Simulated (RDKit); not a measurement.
# Property calculation, with input and output: BSi2PH8

The run: property calculation of BSi2PH8, SMILES BP[SiH2][SiH3]. Method and program: EHT (RDKit 2026.09.1).

The geometry comes from this level: GFN2-xTB.

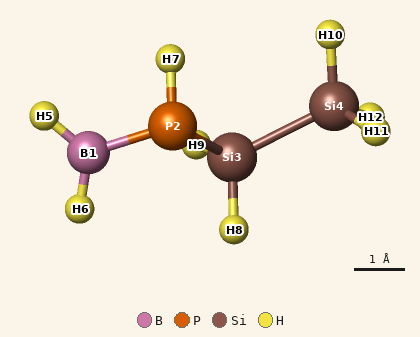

**Figure 1.** The input geometry (ball-and-stick view, seen at a tilt; atoms are numbered from 1 in the order of the input).

### Key numbers

```json
{"quantity": "outcome", "value": "converged"}
{"quantity": "total energy", "value": "−14.544331 hartree"}
{"quantity": "HOMO", "value": "−11.99 eV"}
{"quantity": "LUMO", "value": "−6.85 eV"}
{"quantity": "hardware", "value": "1 thread of Arm Neoverse V1, 24 GiB of memory available, shared host"}
{"quantity": "peak memory", "value": "0.073 GiB"}
```

### Input (ff.py)
```python
import json
import numpy as np
from rdkit import Chem
from rdkit.Chem import AllChem
from rdkit.Chem import rdDetermineBonds
from rdkit.Chem import rdEHTTools

mol = Chem.MolFromXYZFile("mol.xyz")
symbols = [a.GetSymbol() for a in mol.GetAtoms()]
start = mol.GetConformer().GetPositions().copy()

ok, res = rdEHTTools.RunMol(mol, keepOverlapAndHamiltonianMatrices=True)
if not ok:
    raise RuntimeError("the extended Hueckel run failed")
eps = np.array(res.GetOrbitalEnergies())
nel = res.numElectrons
homo = (nel + 1) // 2 - 1
print(f"{res.numOrbitals} orbitals, {nel} valence electrons, sum of one-electron energies {res.totalEnergy:.4f} eV")
for i in range(max(0, homo - 8), min(len(eps), homo + 6)):
    print(f"{i + 1:4d} {eps[i]:10.4f} eV", "(HOMO)" if i == homo else "(LUMO)" if i == homo + 1 else "")
q = np.array(res.GetAtomicCharges())
print("Mulliken charges:", " ".join(f"{a}{i + 1}={c:+.3f}" for i, (a, c) in enumerate(zip(symbols, q))))
op = res.GetReducedOverlapPopulationMatrix()
pairs = [(k, i, op[i * (i + 1) // 2 + k]) for i in range(len(symbols)) for k in range(i) if abs(op[i * (i + 1) // 2 + k]) > 0.1]
print("reduced overlap populations above 0.1")
for k, i, p in pairs:
    print(f"  {symbols[k]}{k + 1}-{symbols[i]}{i + 1} {p:7.3f}")
json.dump(dict(symbols=symbols, start=start.tolist(), energy=res.totalEnergy * 23.060548, homo=eps[homo], lumo=eps[homo + 1] if homo + 1 < len(eps) else None, orbital_energies=eps.round(4).tolist(), charges_mulliken=q.tolist(), bond_orders=[[k + 1, i + 1, round(p, 4)] for k, i, p in pairs], nel=nel), open("results.json", "w"))
```

### File mol.xyz
```
12

B     -0.317360     2.773900     0.389160
P      0.739470     1.284230     0.382700
Si    -0.651340    -0.452700     0.179050
Si     0.600020    -2.343850    -0.316410
H     -0.114540     3.664960    -0.338920
H     -1.134150     2.851500     1.224390
H      1.302770     1.298240    -0.875540
H     -1.343230    -0.488310     1.474190
H     -1.706500    -0.166930    -0.812000
H      1.512020    -2.166760    -1.450030
H      1.409520    -2.806820     0.812100
H     -0.296680    -3.447450    -0.668690
```

Command:
```bash
python ff.py
```

### Output
```
24 orbitals, 24 valence electrons, sum of one-electron energies -395.7714 eV
   4   -18.7488 eV
   5   -16.4215 eV
   6   -15.0780 eV
   7   -14.9815 eV
   8   -14.7655 eV
   9   -14.3602 eV
  10   -14.0395 eV
  11   -13.7166 eV
  12   -11.9949 eV (HOMO)
  13    -6.8452 eV (LUMO)
  14     0.6732 eV
  15     2.5358 eV
  16     5.8356 eV
  17     6.9490 eV
Mulliken charges: B1=+0.414 P2=-0.305 Si3=+0.762 Si4=+0.673 H5=-0.209 H6=-0.209 H7=+0.060 H8=-0.243 H9=-0.264 H10=-0.222 H11=-0.221 H12=-0.235
reduced overlap populations above 0.1
  B1-P2   1.064
  P2-Si3   0.790
  Si3-Si4   0.821
  B1-H5   0.790
  B1-H6   0.785
  P2-H7   0.794
  Si3-H8   0.726
  Si3-H9   0.716
  Si4-H10   0.741
  Si4-H11   0.741
  Si4-H12   0.734
```

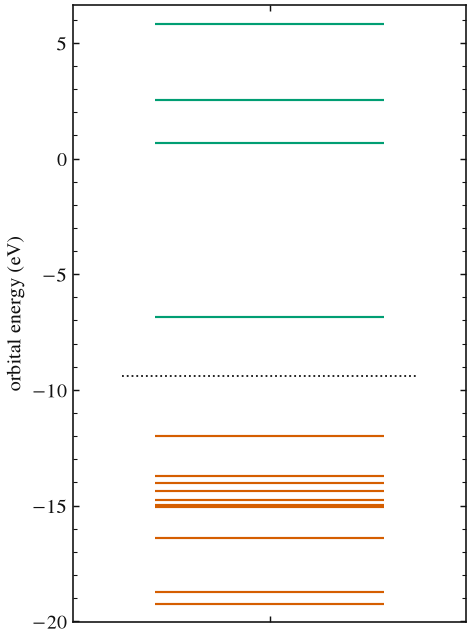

**Figure 2.** Orbital energies near the frontier; the dotted line parts filled from empty levels, and levels within 0.02 eV of each other stand side by side. Highest filled −11.99 eV, lowest empty −6.85 eV, 5.14 eV apart.

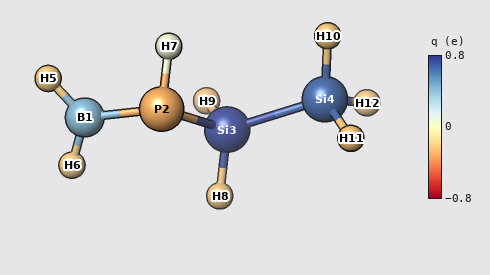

**Figure 3.** Mulliken charges, as the colour of each atom (ball-and-stick view, seen at a tilt; atoms are numbered from 1 in the order of the input). By element: B +0.41, P −0.31, Si +0.67 to +0.76 and H −0.26 to +0.06 e.

The RDKit run behind this (12 atoms in its input) took 0.2 s of wall time on one thread of Arm Neoverse V1. The machine was shared with other jobs, which can slow a run.
